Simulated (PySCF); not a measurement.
# C6H15N: what the fields show

```
atom    x (Å)    y (Å)    z (Å)
   C   2.0637  -1.1806   0.4552
   C   1.5126   0.2206   0.6510
   C   0.3083   0.5362  -0.2394
   C  -0.1361   1.9911  -0.0730
   N  -0.7566  -0.4462  -0.0657
   C  -1.6492  -0.5576  -1.1863
   C  -1.4556  -0.3977   1.1914
   H   2.4425  -1.3175  -0.5707
   H   1.2739  -1.9293   0.6124
   H   2.8921  -1.3912   1.1481
   H   1.2382   0.3760   1.7095
   H   2.2927   0.9717   0.4409
   H   0.6469   0.4080  -1.2836
   H   0.6681   2.6796  -0.3719
   H  -0.3909   2.2174   0.9746
   H  -1.0171   2.2200  -0.6922
   H  -2.3140   0.3245  -1.3336
   H  -1.0762  -0.7028  -2.1152
   H  -2.3035  -1.4352  -1.0578
   H  -2.0626  -1.3094   1.3133
   H  -2.1433   0.4709   1.2974
   H  -0.7454  -0.3657   2.0305
```

Geometry: PBE0-D3(BJ)/def2-SVP.

Theory: wB97X-D/def2-SVPD, SCF density, gas phase (PySCF).

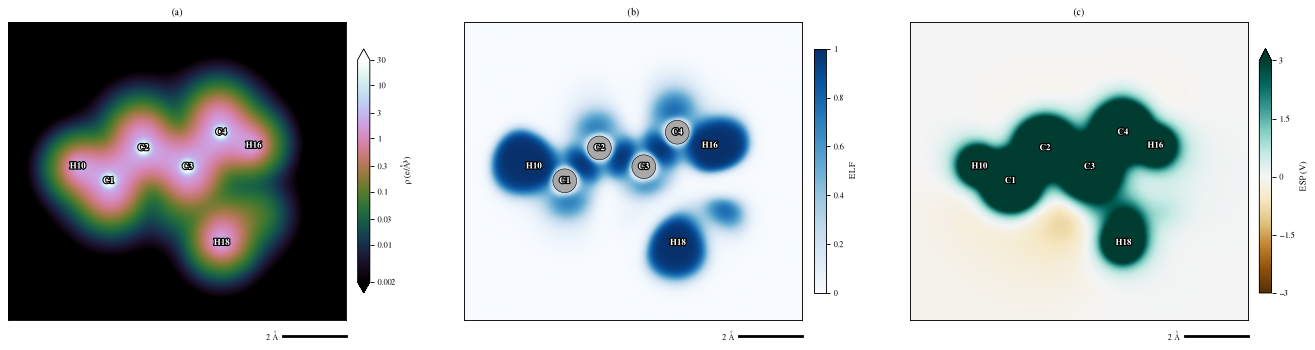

Figure 1. (a) electron density; (b) electron localisation function; (c) molecular electrostatic potential on the plane of atoms C1, C2 and C3. Grey discs cover the atomic cores in the ELF map.

Question: What do the fields say about this system?

Answer: Atoms in the plane: C and H.
C–C (1.52 Å): ρ at the midpoint is about 1.7 e/Å³; the ELF peaks at about 0.95 between the atoms (a shared electron pair).
C–H (1.10 Å): the density is about 1.9 e/Å³ at the midpoint; the ELF climbs to about 1 towards the hydrogen, as it does in any bond to H (a covalent bond by its length).
In this plane, outside the dense part of the molecule, the potential is most negative (−0.8 V) near N5, which lies off the plane.

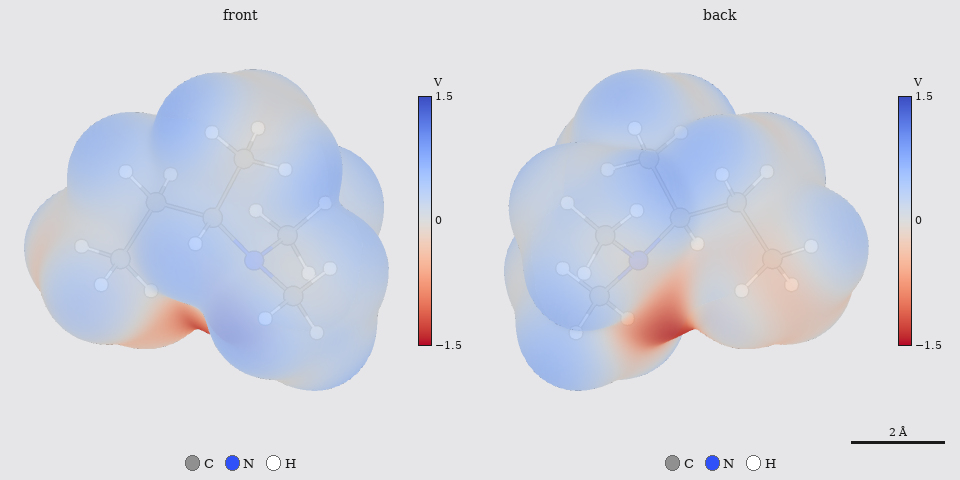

Figure 2. The electrostatic potential painted on the density surface at 0.002 e/bohr³, seen from the front and from behind; red is negative and blue positive.

Question: Which sites attract a positive test charge, and which a negative one?

Answer: A positive charge is drawn to the negative regions and a negative charge to the positive ones. The most negative region (about −1.2 V, or −28 kcal/mol for a unit charge) lies over N5, the most positive (about +0.6 V, or +14 kcal/mol for a unit charge) over the H atoms. N5 is a likely acceptor of a hydrogen bond.

Run time: the TDDFT wB97X-D/def2-SVPD run behind this (22 atoms in its input) took 4.2 min (wall time) on one thread of Arm Neoverse N1, with a peak memory of 1.2 GiB. The host was shared, so the time is rough.
